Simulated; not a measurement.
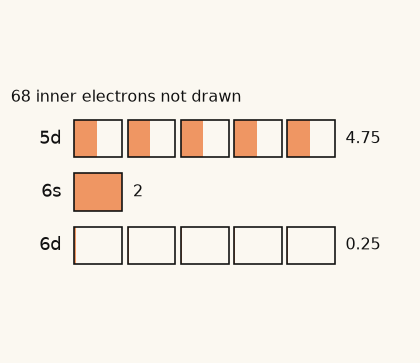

**Figure 1.** The outer shells as the input fills them: a box for each of the 2l + 1 orbitals, shaded by the share of the shell that is filled, with the electron count at the right.

# Re: atomic calculation

- system: Re, configuration [Xe] 4f14 5d4.75 6s2 6d0.25.
- method: non-relativistic Kohn-Sham, TPSS, spin-polarised, spherical densities, point nucleus (a radial solver)

### The input
```
Z 75
configuration [Xe] 4f14 5d4.75 6s2 6d0.25
relativity non-relativistic
functional tpss,tpss
spin polarised
nucleus point
```

Energies in input and log are in hartree, lengths in bohr.

Hardware: 1 thread of Arm Neoverse V2, 23 GiB of memory available, shared host.

Launched within a batch (the task file carries these settings):
```bash
python <driver script> task.json out
```

### Output
```
1s      1   1.0000       -2411.09450673
2s      1   1.0000        -397.60764008
2p      1   3.0000        -381.22794312
3s      1   1.0000         -91.37940818
3p      1   3.0000         -83.77590616
3d      1   5.0000         -69.65356840
4s      1   1.0000         -18.64167578
4p      1   3.0000         -15.43872467
4d      1   5.0000          -9.60963520
4f      1   7.0000          -1.98072988
5s      1   1.0000          -2.68844691
5p      1   3.0000          -1.75136432
5d      1   4.7500          -0.36372347
6s      1   1.0000          -0.24422545
6d      1   0.2500          -0.01031116
1s      2   1.0000       -2411.09487752
2s      2   1.0000        -397.59805026
2p      2   3.0000        -381.22098653
3s      2   1.0000         -91.37764710
3p      2   3.0000         -83.77343113
3d      2   5.0000         -69.64714749
4s      2   1.0000         -18.63572486
4p      2   3.0000         -15.43221519
4d      2   5.0000          -9.60088803
4f      2   7.0000          -1.96348790
5s      2   1.0000          -2.59208004
5p      2   3.0000          -1.64105121
5d      2   0.0000          -1.03440323
6s      2   1.0000          -0.19470874
6d      2   0.0000          -0.08544695
Etot -15787.91590403962
Ekin 15783.881614614244
Encl -37590.5732965206
Eh 6332.114797561582
Exc -313.3390196948475
err 0.0010433812507444921
it 170
```

### Outcome

- outcome: not converged
- total energy: −15787.9159 hartree
- kinetic energy: 15783.8816 hartree
- electron–nucleus energy: −37590.5733 hartree
- Hartree energy: 6332.1148 hartree
- exchange–correlation energy: −313.339020 hartree
- SCF iterations: 170
- wall time: 2.5 s

### What went wrong

The run did not meet its convergence test in 170 iterations, so its last values are not results.
